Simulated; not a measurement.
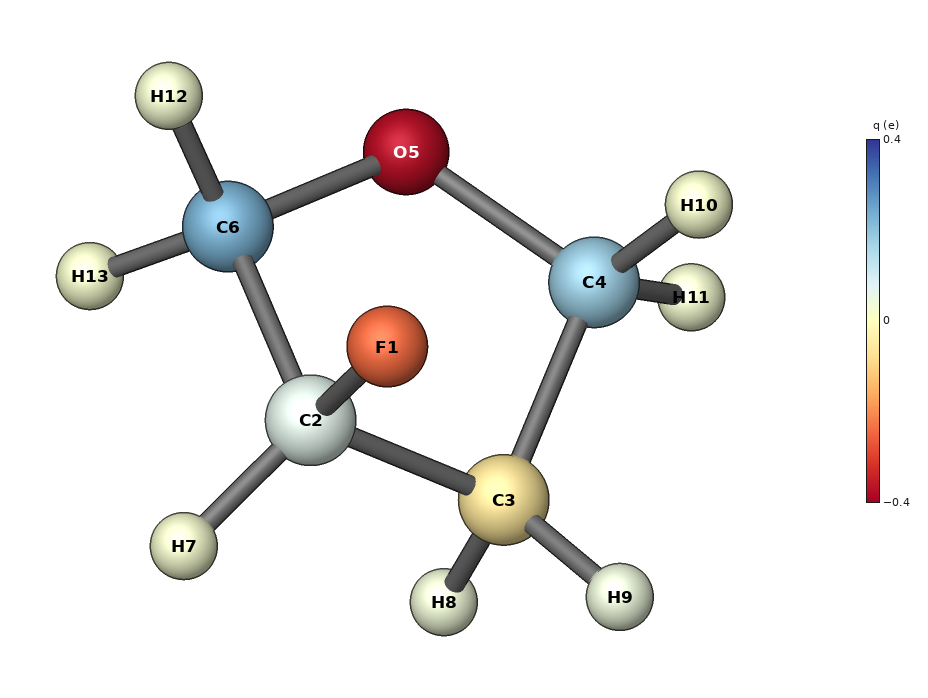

Atoms are coloured by their Mulliken charges. The computed structure is the end point of a PBE-D4/def2-SVP optimisation. No frequency run is at hand to confirm it as a minimum. Properties computed with RKS PBE-D4/def2-SVP.

List the Mulliken charges.

```json
{"atom": "F1", "value (e)": "−0.24"}
{"atom": "C2", "value (e)": "0.06"}
{"atom": "C3", "value (e)": "−0.06"}
{"atom": "C4", "value (e)": "0.18"}
{"atom": "O5", "value (e)": "−0.37"}
{"atom": "C6", "value (e)": "0.23"}
{"atom": "H7", "value (e)": "0.02"}
{"atom": "H8", "value (e)": "0.04"}
{"atom": "H9", "value (e)": "0.04"}
{"atom": "H10", "value (e)": "0.02"}
{"atom": "H11", "value (e)": "0.03"}
{"atom": "H12", "value (e)": "0.03"}
{"atom": "H13", "value (e)": "0.02"}
```

Mulliken values depend strongly on the basis set and can even reverse the polarity of a bond.

Timing: a run of the calculation behind this (13 atoms in its input) took 9 s (wall time) on 4 threads of AMD EPYC 7R43. The host was shared with other jobs. The program was a development build.
